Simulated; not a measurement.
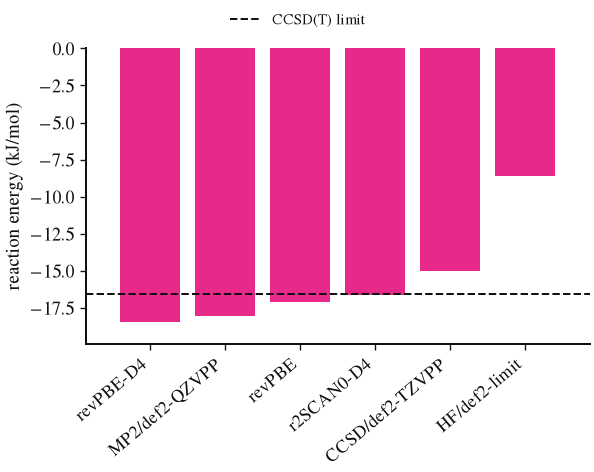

Electronic reaction energy of AlSiH₃ClF (F[SiH2][AlH][Cl]) + C₂H₆OSi (C[SiH]1CO1) → CH₄AlClOSi ([Cl][AlH][SiH]1CO1) + CH₅FSi (C[SiH2]F) (SMILES in brackets) at several levels (functionals in def2-TZVPP unless a basis is named), isolated molecules at PBE0-D4 triple-zeta geometries, minima by their frequencies, no zero-point or thermal terms. The line is frozen-core CCSD(T) at the basis limit (MP2 extrapolated from triple and quadruple zeta, plus CCSD(T) less MP2 in a smaller set). No dispersion term is added to revPBE. The distance of MP2/def2-QZVPP and CCSD/def2-TZVPP to the limit includes basis error.

Question: What do zero-point energy and temperature add?

Answer: Zero-point change 0.9 kJ/mol; at 298.15 K and 1 bar the CCSD(T) limit plus thermal terms gives an enthalpy of reaction of −15.7 and a free energy of −14.8 kJ/mol (harmonic PBE0-D4 modes, ideal gas).

Question: Give the values.

Answer:
```tsv
level	kJ/mol	less CCSD(T) limit
revPBE-D4	−18.5	−1.9
MP2/def2-QZVPP	−18.0	−1.5
revPBE	−17.1	−0.6
r2SCAN0-D4	−16.6	−0.1
CCSD/def2-TZVPP	−15.0	1.5
HF/def2-limit	−8.6	7.9
CCSD(T) limit	−16.5	0.0
```

Known limits of this run: one conformer of each flexible molecule.
